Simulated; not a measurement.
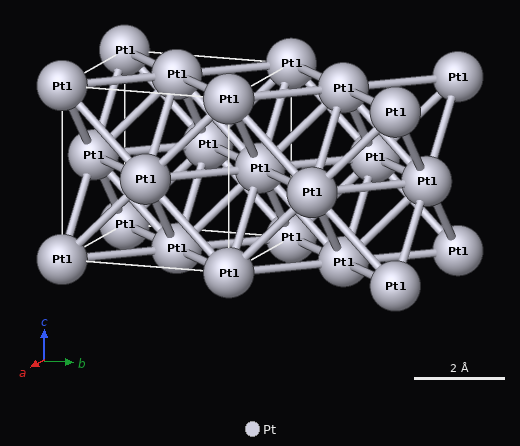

**Figure 1.** The structure as given in the input (ball-and-stick view of the cell 4 times as large as that of the calculation, set on its symmetry axes, repeated 1 × 2 × 1, seen slightly off an axis; atoms are numbered from 1 in the order of the input). Near neighbours in the crystal (not all of them lie inside the picture): Pt has 12 Pt at 2.81 Å.

Pt: geometry relaxation

System: Pt (Fm-3m, 1 atom in the cell).
Method: DFT, PBE, PAW with the program's default frozen-core files, scalar-relativistic, no spin polarisation.

The structure was built on a prototype by a generator; it need not be a known phase. It belongs to a series of runs on one base structure; here: bulk cell relaxed. Figures and captions count atoms from 1; the log counts them from 0 in places.

### Input file
```yaml
crystal:
  lattice:
    - [0.0, 1.9857740511, 1.9857740511]
    - [1.9857740511, 0.0, 1.9857740511]
    - [1.9857740511, 1.9857740511, 0.0]
  atoms:
    - { symbol: Pt, position: [0.0, 0.0, 0.0] }
kpoints:
  mp_grid: { grid: [19, 19, 19] }
scf:
  occupations: { method: fermi_dirac, width: 0.1 }
hamiltonian:
  xc: pbe
  pseudopotentials: { kind: paw }
output:
  forces: true
  stress: true
relax:
  f_tol: 0.005
  max_steps: 40
  cell: {}
```

Machine: 2 threads of Intel Xeon (Sapphire Rapids), 64 GiB of memory available, shared host.

Launch command:
```bash
dft run input.yaml --threads 2 --pin off --max-ram 4096MiB --backend cpu --events-out ev --progress --plain --runs-dir out
```

### What the program printed
```
Engine: dft, x86_64-unknown-linux-gnu
Pseudopotentials: kind: paw
Pseudopotential: Pt, paw, valence charge 18, recommended cutoff 420 eV (normal), Pt.paw
Functional definition: PBE
  parameter kappa = 0.804
  parameter beta = 0.06672455060314922
  exchange = pbe_x(kappa = kappa, mu = beta*pi^2/3)
  correlation = pbe_c(beta = beta)
Crystal: 1 atoms, lattice volume = 15.661 Å³
Basis set: ecut = 420 eV, 331 PW (Γ), exchange–correlation on 40×40×40 points (8 copies of the dense FFT grid, shifted against one another)
Bands: 13, of which v1, the nominal top of the filled ones, is band 9 counted from 1 (8 counted from 0)
Symmetry: 48 space group operations
Space group: Fm-3m (ITA 225), of the structure as read, at distance tolerance 2.5e-5 Å
k-points: 220 of 6859
Non-local potential: Pt, projectors of the file, l = 0: 3, l = 1: 2, l = 2: 2, l = 3: 1
PAW form: soft (Blöchl's): semilocal exchange-correlation on the pseudo side does not see the compensation charge
PAW one-centre angular grid: Pt, 590 points (default); XC on 64 Gauss nodes
Initial density: superposition of atomic densities (neutral atoms: chi_scale 0, normalization atom), corrected by the library's trained network
Initial wavefunctions: pseudopotential atomic-orbital guess
Functional: x = pbe(κ = 0.804, μ = 0.2195149727645171), c = pbe(β = 0.06672455060314922)
SCF iter   1: F=—  HF=-12523.045815 eV  |F-HF|=—  |Δ(HF+E_count)|=         —  Δρ=3.09e-3  dr2=2.33e-4  ethr=1.77e-3  ⟨swp⟩=5.0  Hψ=15600  notcnv=0
preconditioner: auto → none  [metal: Δε(μ)=0.003 eV  Ē_g=13.846 eV  σ=0.100 eV  W_gap=0.01  n_scr=8 (ndim 8)  ℏωp=29.7 eV  f_vac=0.000  D(μ)=1.80/eV (n_scr^D=26)  sad-step TF]
SCF iter   2: F=—  HF=-12523.046280 eV  |F-HF|=—  |Δ(HF+E_count)|=   4.64e-4  Δρ=1.72e-3  dr2=7.79e-5  ethr=1.29e-6  ⟨swp⟩=2.4  Hψ=6371  notcnv=0
SCF iter   3: F=—  HF=-12523.046451 eV  |F-HF|=—  |Δ(HF+E_count)|=   1.72e-4  Δρ=1.64e-4  dr2=3.15e-6  ethr=4.33e-7  ⟨swp⟩=2.0  Hψ=3993  notcnv=0
SCF iter   4: F=—  HF=-12523.046451 eV  |F-HF|=—  |Δ(HF+E_count)|=   6.49e-7  Δρ=5.87e-5  dr2=1.23e-7  ethr=1.75e-8  ⟨swp⟩=2.1  Hψ=3880  notcnv=0
iter 5 did not close the SCF: its close was put off for the readings that it lacked (scf_convergence_deferred on its scf_iter line)
SCF iter   5: F=-12523.046451 eV  HF=-12523.046451 eV  |F-HF|=1.79e-8  |Δ(HF+E_count)|=   1.16e-7  Δρ=2.51e-5  dr2=5.64e-8  ethr=6.81e-10  ⟨swp⟩=2.0  Hψ=4895  notcnv=0
SCF iter   6: F=-12523.046451 eV  HF=-12523.046451 eV  |F-HF|=2.96e-10  |Δ(HF+E_count)|=   1.28e-9  Δρ=2.62e-6  dr2=6.21e-10  ethr=3.13e-10  ⟨swp⟩=2.2  Hψ=9398  notcnv=0
SCF 1 converged in 6 iterations: F = -12523.046451 eV  dr2 = 6.21e-10
  greatest PAW one-centre occupation: 1.000 electrons in one spin orbital (limit 2), on the Pt atom at site 0 (counted from 0), in its partial waves of l = 0
relax step   1: F+E_penalty+E_count = -12523.04645086 eV  Δ(F+E_penalty+E_count) = +0.000e0 eV  max|allowed force component| = 0.000e0 eV/Å  Δτ_max = 0.0000 Å  P = +0.063 GPa  Ω = 15.661 Å³  (6 SCF iters, dr2 threshold 1.00e-7 eV, accepted)
Crystal: 1 atoms, lattice volume = 15.672 Å³
Initial density: handed on by an earlier stage of this run
Initial wavefunctions: those handed on with the density
iter 1 solved again at ethr=1.22e-9 eV; its pass at ethr=3.10e-3 eV (dr2=2.20e-7 eV) is discarded
SCF iter   1: F=—  HF=-12523.046444 eV  |F-HF|=—  |Δ(HF+E_count)|=         —  Δρ=5.00e-5  dr2=2.80e-7  ethr=1.22e-9  ⟨swp⟩=2.0  Hψ=18218  notcnv=0
preconditioner: auto → none  [metal: Δε(μ)=0.003 eV  Ē_g=13.840 eV  σ=0.100 eV  W_gap=0.01  n_scr=8 (ndim 8)  ℏωp=29.7 eV  f_vac=0.000  D(μ)=1.81/eV (n_scr^D=26)]
SCF iter   2: F=—  HF=-12523.046444 eV  |F-HF|=—  |Δ(HF+E_count)|=   3.33e-7  Δρ=2.38e-5  dr2=3.02e-8  ethr=1.22e-9  ⟨swp⟩=2.0  Hψ=3956  notcnv=0
SCF iter   3: F=-12523.046444 eV  HF=-12523.046444 eV  |F-HF|=7.22e-10  |Δ(HF+E_count)|=  4.64e-10  Δρ=9.76e-6  dr2=5.44e-9  ethr=5.46e-11  ⟨swp⟩=4.0  Hψ=8752  notcnv=0
SCF 2 converged in 3 iterations: F = -12523.046444 eV  dr2 = 5.44e-9
relax step   2: F+E_penalty+E_count = -12523.04644393 eV  Δ(F+E_penalty+E_count) = +6.928e-6 eV  max|allowed force component| = 0.000e0 eV/Å  Δτ_max = 0.0000 Å  P = -0.116 GPa  Ω = 15.672 Å³  energy of the carried Pulay correction = -5.041e-6 eV  (3 SCF iters, dr2 threshold 9.83e-9 eV, rejected (line search))
Crystal: 1 atoms, lattice volume = 15.665 Å³
iter 1 solved again at ethr=3.69e-10 eV; its pass at ethr=3.10e-3 eV (dr2=6.64e-8 eV) is discarded
SCF iter   1: F=—  HF=-12523.046450 eV  |F-HF|=—  |Δ(HF+E_count)|=         —  Δρ=2.62e-5  dr2=9.09e-8  ethr=3.69e-10  ⟨swp⟩=2.0  Hψ=18217  notcnv=0
preconditioner: auto → none  [metal: Δε(μ)=0.003 eV  Ē_g=13.845 eV  σ=0.100 eV  W_gap=0.01  n_scr=8 (ndim 8)  ℏωp=29.7 eV  f_vac=0.000  D(μ)=1.81/eV (n_scr^D=26)]
SCF iter   2: F=—  HF=-12523.046450 eV  |F-HF|=—  |Δ(HF+E_count)|=   3.04e-7  Δρ=1.14e-5  dr2=7.59e-9  ethr=3.69e-10  ⟨swp⟩=2.0  Hψ=4034  notcnv=0
SCF iter   3: F=—  HF=-12523.046450 eV  |F-HF|=—  |Δ(HF+E_count)|=   1.12e-9  Δρ=4.87e-6  dr2=1.34e-9  ethr=4.22e-11  ⟨swp⟩=2.6  Hψ=5083  notcnv=0
SCF iter   4: F=—  HF=-12523.046450 eV  |F-HF|=—  |Δ(HF+E_count)|=  5.82e-11  Δρ=1.60e-6  dr2=1.41e-10  ethr=7.45e-12  ⟨swp⟩=1.0  Hψ=2860  notcnv=0
SCF iter   5: F=-12523.046450 eV  HF=-12523.046450 eV  |F-HF|=1.82e-12  |Δ(HF+E_count)|=  1.64e-11  Δρ=2.41e-7  dr2=3.24e-12  ethr=1.00e-12  ⟨swp⟩=4.0  Hψ=11715  notcnv=0
SCF 3 converged in 5 iterations: F = -12523.046450 eV  dr2 = 3.24e-12
relax step   3: F+E_penalty+E_count = -12523.04644987 eV  Δ(F+E_penalty+E_count) = +9.907e-7 eV  max|allowed force component| = 0.000e0 eV/Å  Δτ_max = 0.0000 Å  P = -0.000 GPa  Ω = 15.665 Å³  energy of the carried Pulay correction = -1.770e-6 eV  (5 SCF iters, accepted)
Initial wavefunctions: pseudopotential atomic-orbital guess (no wavefunctions were taken with the density)
iter 1 solved again at ethr=8.60e-9 eV; its pass at ethr=3.10e-3 eV (dr2=1.55e-6 eV) is discarded
SCF iter   1: F=—  HF=-12523.046450 eV  |F-HF|=—  |Δ(HF+E_count)|=         —  Δρ=2.56e-7  dr2=4.23e-12  ethr=8.60e-9  ⟨swp⟩=3.0  Hψ=23174  notcnv=0
eigensolver tolerance schedule: the retry pair's looser diagonalisation over-reported the residual by 366242.06 of it (diagonalisation noise at an unbounded share of the residual, at the tolerance the schedule requests for it); recorded, not acted on — ethr = c·dr2/N_el stays at c = 1.0e-1
SCF iter   2: F=-12523.046450 eV  HF=-12523.046450 eV  |F-HF|=3.64e-12  |Δ(HF+E_count)|=   2.81e-7  Δρ=2.07e-7  dr2=6.38e-12  ethr=1.00e-12  ⟨swp⟩=6.0  Hψ=12869  notcnv=0
SCF 4 converged in 2 iterations: F = -12523.046450 eV  dr2 = 6.38e-12
relax step   4: F+E_penalty+E_count = -12523.04644987 eV  Δ(F+E_penalty+E_count) = +5.457e-12 eV  max|allowed force component| = 0.000e0 eV/Å  Δτ_max = 0.0000 Å  P = +0.000 GPa  Ω = 15.665 Å³  stress off target by 7.74e-5 GPa  SCF on the basis re-selected at this cell (its energy is not comparable with the rows above)  (2 SCF iters)
```

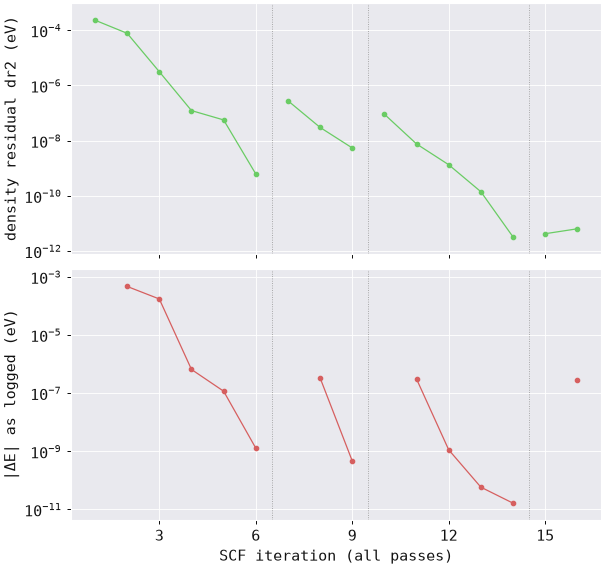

**Figure 2.** Convergence of the self-consistent field: density residual dr2 and size of the energy change against the SCF iteration. The dotted lines part the SCF passes of the relaxation: geometry steps, rejected trials and re-solves on a re-selected basis. The passes take 6, 3, 5 and 2 iterations.

```
basis re-selected at this cell: Δ(F+E_penalty+E_count) = +5.457e-12 eV, ΔP = +0.000 GPa vs the last step (what re-selecting the basis moved, of the pressure what is left beyond the Pulay correction that the steps carried, after the strain that the cell walked since its last selection, with what the two solves' SCF thresholds leave and, on support functions, any second-order correction that the steps lacked; it is no measure of the basis error at this ecutwfc). This SCF's stress stands 7.74e-5 GPa from its target on what of the cell is left free (relax.cell.stress_tol is 5.00e-2 GPa) and its largest allowed force component is 0.00e0 eV/Å (relax.f_tol is 5.00e-3 eV/Å): within both
SCF converged after 2 iterations
Free energy (F): -12523.046450 eV
Harris-Foulkes:  -12523.046450 eV  (|F-HF|=3.64e-12)
Internal energy: -12522.989589 eV  (E = F + TS)
E sigma→0 (E₀):  -12523.018019 eV
Entropy (-TS):   -0.056861 eV (-56.861 meV/atom)
Fermi energy:    22.248596 eV
--- Per-component energies (eV) ---
  E_band       = -145.919074
  E_kinetic    = 636.978913
  E_local      = -1511.263511  (includes V_loc(G=0)·N_el)
  E_nonlocal   = 199.823256
  E_hartree    = 559.702419
  E_xc         = -261.580531
  E_vxc        = -302.573624  (∫ρ·V_xc dr)
  E_paw        = -9453.898118  (= ΣΔE_a)
  E_vpaw       = -288.289257  (= ΣTr[D̂ρ^β])
  E_aug_tail   = 0.000203  (compensation charges beyond the density's cutoff)
  E_ewald      = -2692.752220
  E_smearing   = -0.056861  (= −TS)
  E_closure    = -0.000000  (closes the sum)
  Σ components = -12523.046450   (vs F -12523.046450, Δ=0.00e0)
--- Forces (eV/Å), atoms counted from 1 ---
  atom   1  Pt     0.00000000     0.00000000     0.00000000
  max |Σ_I F_I| component: 1.12e-30 eV/Å
--- Stress (GPa, compression-positive) ---
        0.000077      -0.000000      -0.000000
       -0.000000       0.000077      -0.000000
        0.000000      -0.000000       0.000077
  P = ⅓ Tr σ = 0.0001 GPa (0.001 kbar)
--- Relaxed structure (3 steps of the walk, 2 accepted, 1 SCFs on fresh bases) ---
  F+E_penalty+E_count = -12523.04644987 eV   max|allowed force component| = 0.000e0 eV/Å   (the final SCF, on the basis selected at the relaxed cell)
  cell:  # Å, volume = 15.6650 Å³
    - [-5.09537203289559e-35, 1.98594264363845, 1.98594264363845]
    - [1.98594264363845, 3.8215290246716924e-35, 1.98594264363845]
    - [1.98594264363845, 1.98594264363845, 1.4012273090462871e-34]
  atoms:
    - { symbol: Pt, position: [0.0, 0.0, 0.0] }
```

### Trajectory as extended XYZ (Å, eV, eV/Å), 4 frames, from step=1 to step=4
```
1
Lattice="0.0000 1.9858 1.9858 1.9858 0.0000 1.9858 1.9858 1.9858 0.0000" Properties=species:S:1:pos:R:3:forces:R:3 step=1 energy=-12523.04645 pressure_GPa=0.06
Pt    0.0000    0.0000    0.0000    0.0000   0.0000   0.0000
1
Lattice="0.0000 1.9863 1.9863 1.9863 0.0000 1.9863 1.9863 1.9863 0.0000" Properties=species:S:1:pos:R:3:forces:R:3 step=2 energy=-12523.04644 pressure_GPa=-0.12 accepted=F
Pt    0.0000    0.0000    0.0000    0.0000   0.0000   0.0000
1
Lattice="0.0000 1.9859 1.9859 1.9859 0.0000 1.9859 1.9859 1.9859 0.0000" Properties=species:S:1:pos:R:3:forces:R:3 step=3 energy=-12523.04645 pressure_GPa=-0.00
Pt    0.0000    0.0000    0.0000    0.0000   0.0000   0.0000
1
Lattice="0.0000 1.9859 1.9859 1.9859 0.0000 1.9859 1.9859 1.9859 0.0000" Properties=species:S:1:pos:R:3:forces:R:3 step=4 energy=-12523.04645 pressure_GPa=0.00
Pt    0.0000    0.0000    0.0000    0.0000   0.0000   0.0000
```

### Summary

```json
{"quantity": "outcome", "value": "converged"}
{"quantity": "space group (tolerance 0.01 Å)", "value": "Fm-3m (225)"}
{"quantity": "electrons treated", "value": "18"}
{"quantity": "free energy", "value": "−12523.0464 eV"}
{"quantity": "Fermi energy", "value": "22.249 eV"}
{"quantity": "pressure", "value": "0.00 GPa"}
{"quantity": "final volume", "value": "15.66 Å³"}
{"quantity": "largest force (length of the vector) at the end", "value": "under 0.001 eV/Å"}
{"quantity": "final cell", "value": "a = 2.809 Å, b = 2.809 Å, c = 2.809 Å, α = 60.00°, β = 60.00°, γ = 60.00°"}
{"quantity": "wall time", "value": "2.8 s (CPU time 5.1 s)"}
{"quantity": "peak memory", "value": "0.36 GiB"}
```

### Remarks

Spin–orbit coupling is left out, which matters for Pt.
